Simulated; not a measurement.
## Electronic structure of C$_{2}$H$_{4}$ClFSi in real space

```xyz
9

C     0.6221    1.2391   -1.1255
C     1.9035    1.4994   -0.8442
Cl   -0.1043    3.5612    0.9463
F    -1.6773    2.8586   -1.4907
Si   -0.8032    2.1185   -0.3443
H     0.3911    0.4555   -1.8599
H     2.1846    2.2718   -0.1202
H     2.7235    0.9549   -1.3246
H    -1.7352    1.2317    0.3914
```

Geometry: PBE0-D3(BJ)/def2-SVP.

Computed with an electronic-structure code, isolated molecule in a Gaussian basis; Kohn-Sham density functional theory, functional PBE0.

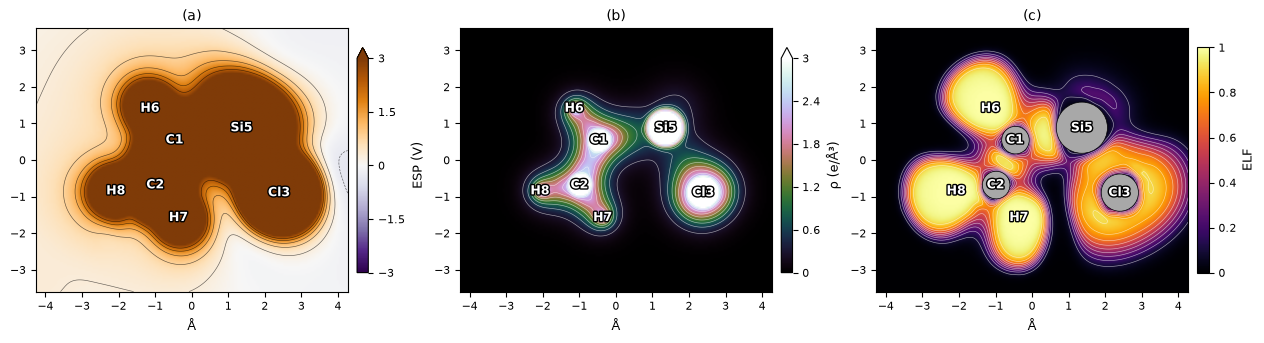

Figure 1. (a) molecular electrostatic potential; (b) electron density; (c) ELF on the plane of atoms C1, C2 and H8. Grey discs cover the atomic cores in the ELF map.

Q: Interpret the plot.

A: Atoms in the plane: C, Cl, Si and H. C–C (1.34 Å): the density is about 2.3 e/Å³ at the midpoint; the ELF peaks at about 0.95 between the atoms; a multiple bond. C–Si (1.85 Å): ρ is about 1 e/Å³ halfway; the ELF peaks at about 0.95 between the atoms: localised, covalent bonding. Si–Cl (2.06 Å): ρ is about 0.91 e/Å³ halfway; the ELF peaks at about 0.85 between the atoms: a shared but strongly polarised pair. C–H (1.10 Å): ρ is about 2 e/Å³ halfway; the ELF climbs to about 1 towards the hydrogen, as it does in any bond to H: a covalent bond by its length. The ELF also peaks beside Cl3, away from the bonds: lone-pair regions. In this plane, outside the dense part of the molecule, the potential is most negative (−0.4 V) near Cl3.

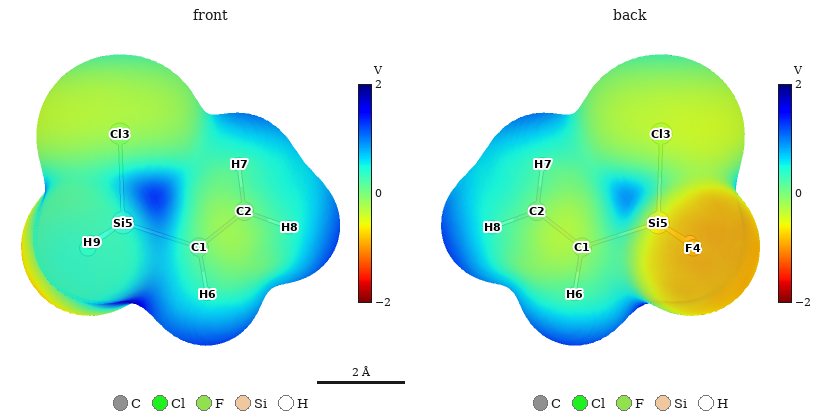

Figure 2. The electrostatic potential painted on the density surface at 0.002 e/bohr³, seen from the front and from behind; the colour scale runs from red (negative) to blue (positive).

Q: Where is the surface potential most negative and most positive?

A: The most negative region (about −0.9 V) lies over F4, the most positive (about +1.8 V) over Si5.

Q: How polar is the molecule by this calculation?

A: Its dipole moment is 2.29 D.

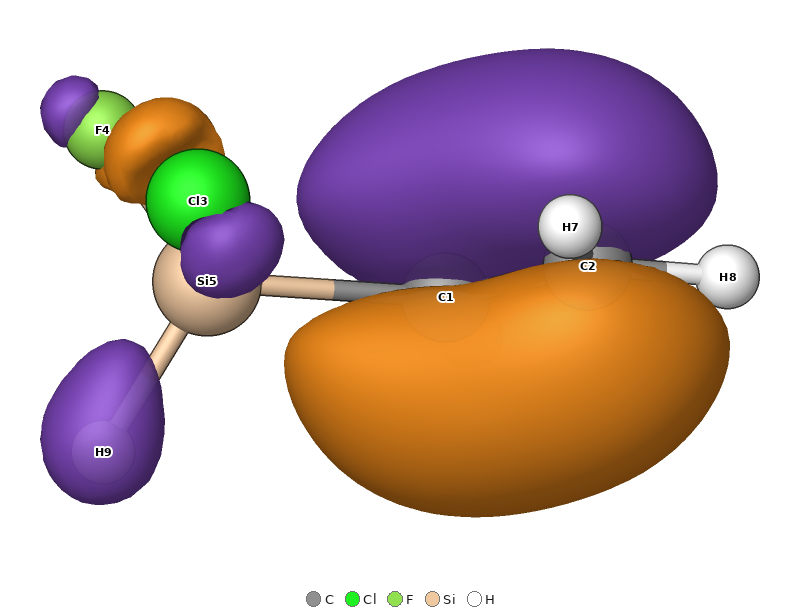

Figure 3. The HOMO at ±0.1 Å⁻³ᐟ² (orange and purple are the two phases), seen from one side.

Q: Where does this orbital lie, and at what energy?

A: Its weight (Hirshfeld) is mainly on C1 (about 40 %) and C2 (about 40 %); π-bonding across C1–C2. Its energy is −8.61 eV.

Cost: the run behind this (9 atoms in its input) took 6.9 s of wall time on 2 threads of Arm Neoverse V2. Command: `dft run input.yaml --threads 2 --pin off --max-ram 4350MiB --events-out events.jsonl --progress --plain --runs-dir runs`. The host was shared with other jobs. The program was a development build.
